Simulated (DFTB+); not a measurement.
CH$_{5}$ClFSi$_{2}$: geometry relaxation (part 2 of 2)

Continued. System: CH$_{5}$ClFSi$_{2}$, multiplicity 2. Method: GFN1-xTB, R-SCC, dispersion built in (DFTB+ 25.1). The geometry comes from this level: GFN2-xTB.

Geometry of the input (Å):
```
F  -2.1382  -2.1574  0.4353
Si -1.4442  -1.0107  -0.4972
C  -0.2652  -0.0489  0.6324
Si 0.9769  1.0296  -0.3124
Cl 2.2334  1.9149  0.9938
H  -0.8428  -1.8030  -1.5569
H  0.2680  -0.7761  1.2507
H  -0.8349  0.5721  1.3253
H  0.2684  2.0700  -1.0532
H  1.7787  0.2094  -1.2178
```

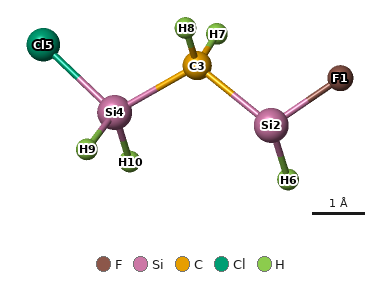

Figure 1. The geometry at step 7 of the log (ball-and-stick view, seen at a tilt; atoms are numbered from 1 in the order of the input).

### What the program printed, continued
```
Total Energy:                      -17.9934865848 H         -489.6277 eV
Extrapolated to 0K:                -17.9934865848 H         -489.6277 eV
Total Mermin free energy:          -17.9934865848 H         -489.6277 eV
Force related energy:              -17.9934865848 H         -489.6277 eV

Maximal force component:             0.628063E-02
Averaged force norm:                 0.445002E-02

--------------------------------------------------------------------------------

***  Geometry step: 7

 iSCC Total electronic   Diff electronic      SCC error
    1   -0.18089948E+02    0.00000000E+00    0.15919345E-02
    2   -0.18089950E+02   -0.27370749E-03    0.13139330E-02
    3   -0.18089951E+02   -0.26805184E-05    0.67907176E-03
    4   -0.18089951E+02   -0.82289338E-06    0.16332761E-03
    5   -0.18089951E+02   -0.30868492E-07    0.40996662E-04
    6   -0.18089951E+02   -0.11455761E-07    0.11070359E-04
    7   -0.18089951E+02   -0.91336005E-09    0.42862141E-05

Total Energy:                      -17.9936696365 H         -489.6327 eV
Extrapolated to 0K:                -17.9936696365 H         -489.6327 eV
Total Mermin free energy:          -17.9936696365 H         -489.6327 eV
Force related energy:              -17.9936696365 H         -489.6327 eV

Maximal force component:             0.486588E-02
Averaged force norm:                 0.321680E-02

--------------------------------------------------------------------------------

***  Geometry step: 8

 iSCC Total electronic   Diff electronic      SCC error
    1   -0.18090200E+02    0.00000000E+00    0.52646395E-03
    2   -0.18090200E+02   -0.24893590E-03    0.33178039E-03
    3   -0.18090201E+02   -0.22562111E-06    0.17120345E-03
    4   -0.18090201E+02   -0.62266526E-07    0.54151085E-04
    5   -0.18090201E+02   -0.21993962E-08    0.20811963E-04
    6   -0.18090201E+02   -0.10923031E-08    0.49653603E-05

Total Energy:                      -17.9937004733 H         -489.6335 eV
Extrapolated to 0K:                -17.9937004733 H         -489.6335 eV
Total Mermin free energy:          -17.9937004733 H         -489.6335 eV
Force related energy:              -17.9937004733 H         -489.6335 eV

Maximal force component:             0.430459E-02
Averaged force norm:                 0.290435E-02

--------------------------------------------------------------------------------

***  Geometry step: 9

 iSCC Total electronic   Diff electronic      SCC error
    1   -0.18092502E+02    0.00000000E+00    0.42100035E-02
    2   -0.18092519E+02   -0.23009809E-02    0.26123686E-02
    3   -0.18092524E+02   -0.17369773E-04    0.14067591E-02
    4   -0.18092524E+02   -0.48831896E-05    0.40211202E-03
    5   -0.18092524E+02   -0.13311373E-06    0.17293055E-03
    6   -0.18092524E+02   -0.70796830E-07    0.50458224E-04
    7   -0.18092524E+02   -0.38368775E-08    0.21181819E-04
    8   -0.18092524E+02   -0.29815084E-09    0.45344600E-05

Total Energy:                      -17.9938917795 H         -489.6387 eV
Extrapolated to 0K:                -17.9938917795 H         -489.6387 eV
Total Mermin free energy:          -17.9938917795 H         -489.6387 eV
Force related energy:              -17.9938917795 H         -489.6387 eV

Maximal force component:             0.166358E-02
Averaged force norm:                 0.119321E-02

--------------------------------------------------------------------------------

***  Geometry step: 10

 iSCC Total electronic   Diff electronic      SCC error
    1   -0.18092058E+02    0.00000000E+00    0.30143161E-02
    2   -0.18092067E+02    0.46643765E-03    0.12605312E-02
    3   -0.18092070E+02   -0.92422990E-05    0.55729364E-03
    4   -0.18092070E+02   -0.28058533E-05    0.24232191E-03
    5   -0.18092070E+02   -0.63481480E-07    0.76625946E-04
    6   -0.18092070E+02   -0.54672356E-08    0.11167467E-04
    7   -0.18092070E+02   -0.12916033E-08    0.55832804E-05

Total Energy:                      -17.9939103607 H         -489.6392 eV
Extrapolated to 0K:                -17.9939103607 H         -489.6392 eV
Total Mermin free energy:          -17.9939103607 H         -489.6392 eV
Force related energy:              -17.9939103607 H         -489.6392 eV

Maximal force component:             0.335659E-02
Averaged force norm:                 0.197182E-02

--------------------------------------------------------------------------------

***  Geometry step: 11

 iSCC Total electronic   Diff electronic      SCC error
    1   -0.18093028E+02    0.00000000E+00    0.40889450E-02
    2   -0.18093044E+02   -0.95786070E-03    0.17136398E-02
    3   -0.18093048E+02   -0.16100863E-04    0.89936118E-03
    4   -0.18093048E+02   -0.47028661E-05    0.29197246E-03
    5   -0.18093048E+02   -0.11880974E-06    0.89026438E-04
    6   -0.18093048E+02   -0.13422238E-07    0.27300152E-04
    7   -0.18093048E+02   -0.25789220E-08    0.10660807E-04
    8   -0.18093048E+02   -0.26615865E-09    0.21339288E-05

Total Energy:                      -17.9939559692 H         -489.6405 eV
Extrapolated to 0K:                -17.9939559692 H         -489.6405 eV
Total Mermin free energy:          -17.9939559692 H         -489.6405 eV
Force related energy:              -17.9939559692 H         -489.6405 eV

Maximal force component:             0.262962E-02
Averaged force norm:                 0.145375E-02

--------------------------------------------------------------------------------

***  Geometry step: 12

 iSCC Total electronic   Diff electronic      SCC error
    1   -0.18092744E+02    0.00000000E+00    0.23600418E-02
    2   -0.18092750E+02    0.30454941E-03    0.13100989E-02
    3   -0.18092752E+02   -0.60948125E-05    0.65530346E-03
    4   -0.18092752E+02   -0.19232856E-05    0.27584730E-03
    5   -0.18092752E+02   -0.34679392E-07    0.80965636E-04
    6   -0.18092752E+02   -0.10948220E-07    0.11786438E-04
    7   -0.18092752E+02   -0.14816841E-08    0.71309282E-05

Total Energy:                      -17.9940661903 H         -489.6435 eV
Extrapolated to 0K:                -17.9940661903 H         -489.6435 eV
Total Mermin free energy:          -17.9940661903 H         -489.6435 eV
Force related energy:              -17.9940661903 H         -489.6435 eV

Maximal force component:             0.130537E-02
Averaged force norm:                 0.847371E-03

--------------------------------------------------------------------------------

***  Geometry step: 13

 iSCC Total electronic   Diff electronic      SCC error
    1   -0.18092724E+02    0.00000000E+00    0.11792044E-02
    2   -0.18092725E+02    0.28151847E-04    0.53966153E-03
    3   -0.18092725E+02   -0.11163222E-05    0.25541039E-03
    4   -0.18092725E+02   -0.34560930E-06    0.12708754E-03
    5   -0.18092725E+02   -0.10360882E-07    0.24387883E-04
    6   -0.18092725E+02   -0.32601726E-08    0.37591415E-05

Total Energy:                      -17.9941051444 H         -489.6445 eV
Extrapolated to 0K:                -17.9941051444 H         -489.6445 eV
Total Mermin free energy:          -17.9941051444 H         -489.6445 eV
Force related energy:              -17.9941051444 H         -489.6445 eV

Maximal force component:             0.541288E-03
Averaged force norm:                 0.468090E-03

Geometry converged

--------------------------------------------------------------------------------
--------------------------------------------------------------------------------
Pre-SCC initialisation                 +       0.03 ( 12.4%)       0.03 ( 11.9%)
SCC                                    +       0.17 ( 64.5%)       0.18 ( 65.3%)
Post-SCC processing                    +       0.06 ( 22.5%)       0.06 ( 22.4%)
--------------------------------------------------------------------------------
Missing                                +       0.00 (  0.5%)       0.00 (  0.4%)
Total                                  =       0.26 (100.0%)       0.27 (100.0%)
--------------------------------------------------------------------------------
```

### Trajectory as extended XYZ (Å, eV, eV/Å), 14 frames, from step=0 to step=13
```
10
Properties=species:S:1:pos:R:3 step=0 energy=-489.56632
F    -2.1382   -2.1574    0.4353
Si   -1.4442   -1.0107   -0.4972
C    -0.2652   -0.0489    0.6324
Si    0.9769    1.0296   -0.3124
Cl    2.2334    1.9149    0.9938
H    -0.8428   -1.8030   -1.5569
H     0.2680   -0.7761    1.2507
H    -0.8349    0.5721    1.3253
H     0.2684    2.0700   -1.0532
H     1.7787    0.2094   -1.2178
10
Properties=species:S:1:pos:R:3 step=1 energy=-489.53256
F    -2.1418   -2.1603    0.4391
Si   -1.4308   -1.0082   -0.4982
C    -0.2703   -0.0498    0.6344
Si    0.9745    1.0278   -0.3125
Cl    2.2335    1.9146    0.9950
H    -0.8461   -1.8007   -1.5571
H     0.2666   -0.7737    1.2479
H    -0.8327    0.5709    1.3232
H     0.2671    2.0713   -1.0535
H     1.7800    0.2080   -1.2184
10
Properties=species:S:1:pos:R:3 step=2 energy=-489.60324
F    -2.1298   -2.1488    0.4258
Si   -1.4724   -1.0183   -0.4929
C    -0.2524   -0.0470    0.6267
Si    0.9815    1.0331   -0.3120
Cl    2.2323    1.9147    0.9910
H    -0.8363   -1.8082   -1.5581
H     0.2714   -0.7813    1.2568
H    -0.8411    0.5764    1.3315
H     0.2706    2.0675   -1.0524
H     1.7761    0.2120   -1.2164
10
Properties=species:S:1:pos:R:3 step=3 energy=-489.61671
F    -2.1276   -2.1517    0.4250
Si   -1.4908   -1.0149   -0.4984
C    -0.2496   -0.0454    0.6280
Si    0.9860    1.0364   -0.3129
Cl    2.2342    1.9169    0.9900
H    -0.8314   -1.8110   -1.5550
H     0.2731   -0.7844    1.2607
H    -0.8409    0.5743    1.3305
H     0.2730    2.0651   -1.0521
H     1.7740    0.2147   -1.2158
10
Properties=species:S:1:pos:R:3 step=4 energy=-489.61995
F    -2.1278   -2.1540    0.4260
Si   -1.4956   -1.0125   -0.5016
C    -0.2503   -0.0438    0.6304
Si    0.9879    1.0378   -0.3140
Cl    2.2346    1.9175    0.9898
H    -0.8299   -1.8118   -1.5541
H     0.2739   -0.7855    1.2621
H    -0.8397    0.5724    1.3287
H     0.2738    2.0642   -1.0518
H     1.7732    0.2157   -1.2154
10
Properties=species:S:1:pos:R:3 step=5 energy=-489.62653
F    -2.1282   -2.1690    0.4300
Si   -1.5180   -0.9968   -0.5177
C    -0.2487   -0.0532    0.6274
Si    0.9917    1.0403   -0.3102
Cl    2.2441    1.9268    0.9905
H    -0.8233   -1.8127   -1.5397
H     0.2713   -0.7860    1.2638
H    -0.8385    0.5684    1.3278
H     0.2782    2.0621   -1.0539
H     1.7713    0.2201   -1.2179
10
Properties=species:S:1:pos:R:3 step=6 energy=-489.62771
F    -2.1278   -2.1698    0.4294
Si   -1.5198   -0.9961   -0.5180
C    -0.2498   -0.0541    0.6264
Si    0.9919    1.0403   -0.3090
Cl    2.2454    1.9281    0.9904
H    -0.8229   -1.8123   -1.5374
H     0.2707   -0.7863    1.2636
H    -0.8379    0.5676    1.3273
H     0.2788    2.0620   -1.0543
H     1.7714    0.2206   -1.2184
10
Properties=species:S:1:pos:R:3 step=7 energy=-489.63269
F    -2.1255   -2.1700    0.4260
Si   -1.5246   -0.9965   -0.5163
C    -0.2533   -0.0557    0.6222
Si    0.9920    1.0395   -0.3047
Cl    2.2489    1.9318    0.9899
H    -0.8223   -1.8111   -1.5311
H     0.2689   -0.7878    1.2632
H    -0.8362    0.5655    1.3263
H     0.2802    2.0622   -1.0555
H     1.7718    0.2220   -1.2202
10
Properties=species:S:1:pos:R:3 step=8 energy=-489.63353
F    -2.1254   -2.1697    0.4254
Si   -1.5246   -0.9972   -0.5155
C    -0.2537   -0.0556    0.6219
Si    0.9921    1.0395   -0.3044
Cl    2.2491    1.9320    0.9897
H    -0.8223   -1.8108   -1.5304
H     0.2685   -0.7880    1.2628
H    -0.8361    0.5654    1.3261
H     0.2804    2.0622   -1.0555
H     1.7719    0.2223   -1.2202
10
Properties=species:S:1:pos:R:3 step=9 energy=-489.63874
F    -2.1237   -2.1693    0.4188
Si   -1.5282   -1.0031   -0.5092
C    -0.2567   -0.0553    0.6186
Si    0.9946    1.0399   -0.3007
Cl    2.2521    1.9362    0.9857
H    -0.8223   -1.8078   -1.5206
H     0.2626   -0.7922    1.2577
H    -0.8351    0.5638    1.3254
H     0.2847    2.0610   -1.0550
H     1.7721    0.2267   -1.2207
10
Properties=species:S:1:pos:R:3 step=10 energy=-489.63925
F    -2.1264   -2.1758    0.4210
Si   -1.5253   -1.0006   -0.5098
C    -0.2577   -0.0538    0.6187
Si    0.9947    1.0395   -0.3002
Cl    2.2538    1.9385    0.9841
H    -0.8226   -1.8073   -1.5185
H     0.2591   -0.7950    1.2536
H    -0.8353    0.5650    1.3263
H     0.2868    2.0609   -1.0544
H     1.7731    0.2287   -1.2208
10
Properties=species:S:1:pos:R:3 step=11 energy=-489.64049
F    -2.1241   -2.1723    0.4163
Si   -1.5322   -1.0037   -0.5054
C    -0.2579   -0.0546    0.6167
Si    0.9959    1.0402   -0.2994
Cl    2.2551    1.9400    0.9834
H    -0.8206   -1.8070   -1.5150
H     0.2578   -0.7962    1.2534
H    -0.8350    0.5632    1.3253
H     0.2880    2.0604   -1.0545
H     1.7729    0.2299   -1.2209
10
Properties=species:S:1:pos:R:3 step=12 energy=-489.64348
F    -2.1280   -2.1839    0.4165
Si   -1.5357   -1.0018   -0.5028
C    -0.2604   -0.0525    0.6150
Si    0.9985    1.0409   -0.2967
Cl    2.2608    1.9473    0.9784
H    -0.8181   -1.8054   -1.5053
H     0.2482   -0.8046    1.2435
H    -0.8349    0.5638    1.3267
H     0.2939    2.0608   -1.0536
H     1.7757    0.2354   -1.2216
10
Properties=species:S:1:pos:R:3 step=13 energy=-489.64454
F    -2.1295   -2.1866    0.4153
Si   -1.5399   -1.0045   -0.5002
C    -0.2618   -0.0516    0.6136
Si    0.9996    1.0416   -0.2969
Cl    2.2639    1.9511    0.9766
H    -0.8155   -1.8041   -1.5003
H     0.2435   -0.8094    1.2387
H    -0.8345    0.5637    1.3280
H     0.2961    2.0626   -1.0533
H     1.7782    0.2371   -1.2215
```

### Key numbers

| quantity | value |
| --- | --- |
| outcome | converged |
| Mermin free energy | −17.994105 hartree |
| basis functions | 45 |
| largest force | 0.037 eV/Å |
| dipole moment | 0.76 D |
| hardware | 1 thread of Intel Xeon @ 2.90GHz (Ice Lake), 32 GiB of memory available, shared host |
| peak memory | 0.071 GiB |

### Remarks

Settings noted for this run: optimiser. Further notes kept with the run: no spin polarisation.

Timing: the DFTB+ run behind this (10 atoms in its input) needed 0.3 s on one thread of Intel Xeon Platinum 8375C (Ice Lake). The command was `dftb+ > run.log`. The machine was shared with other jobs, which can slow a run.
